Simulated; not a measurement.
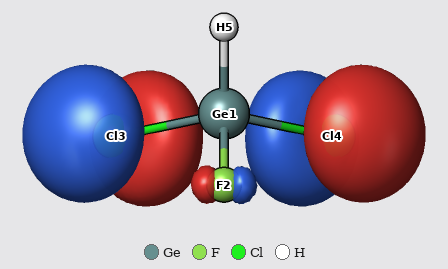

Figure 1: Cl2FGeH. The HOMO at ±0.1 Å⁻³ᐟ² (red and blue are the two phases), seen from one side.

The calculation used an electronic-structure code, RKS B3LYP/def2-SVP.

Input

```
crystal:
  periodic: [false, false, false]
  atoms:
    - { symbol: Ge, position_ang: [0.0, 0.0, 0.0] }
    - { symbol: F, position_ang: [0.0, 0.0, 1.68] }
    - { symbol: Cl, position_ang: [2.0935, 0.0, -0.7393] }
    - { symbol: Cl, position_ang: [-1.0456, 1.8115, -0.7393] }
    - { symbol: H, position_ang: [-0.73, -1.2648, -0.5162] }
basis:
  gaussian: { orbitals: def2-SVP }
hamiltonian:
  xc: b3lyp
relax:
  f_tol: 0.02
  max_steps: 40
output:
  orbitals: {}
```

Run with:

```sh
dft run input.yaml --threads 1 --pin off --max-ram 2048MiB --backend cpu --events-out ev --progress --plain --runs-dir out
```

The fields are those of the run's last geometry, not of the input's.

> What is the character of this orbital?

Its weight (Hirshfeld) is mainly on Cl4 (about 45 %) and Cl3 (about 45 %); largely a combination of lone pairs on Cl4 and Cl3. Its energy is −9.09 eV.

Timing: the B3LYP/def2-SVP relaxation behind this (5 atoms in its input) took 9.4 s of wall time on one thread of Intel Xeon Platinum 8488C (Sapphire Rapids), with a peak memory of 0.21 GiB. The host was shared, and the program was a development build.
